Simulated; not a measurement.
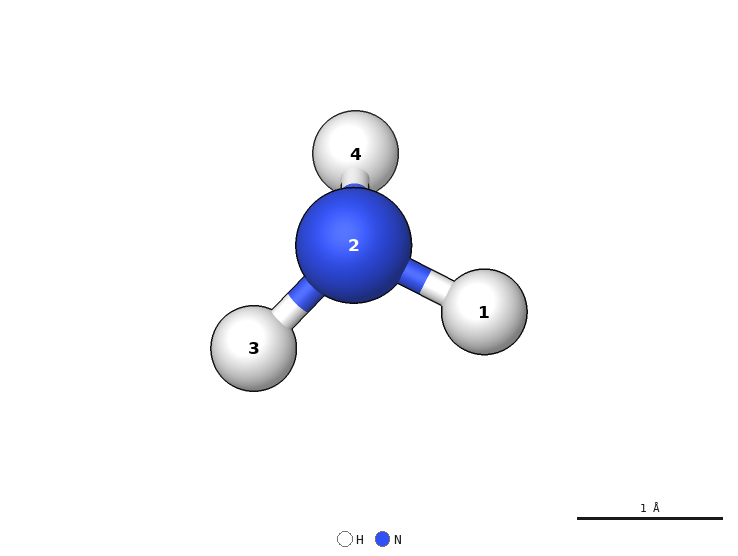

Numbered structure. The geometry was computed by an optimisation with PBE0-D4/def2-TZVP.

Give the bond lengths.

```tsv
bond	length (Å)
H1–N2	1.013
N2–H3	1.013
N2–H4	1.013
```

The PBE0-D4/def2-TZVP relaxation behind this (4 atoms in its input) took 0.6 s (wall time) on 8 threads of Arm Neoverse V1. The host was shared, and the program was a development build.
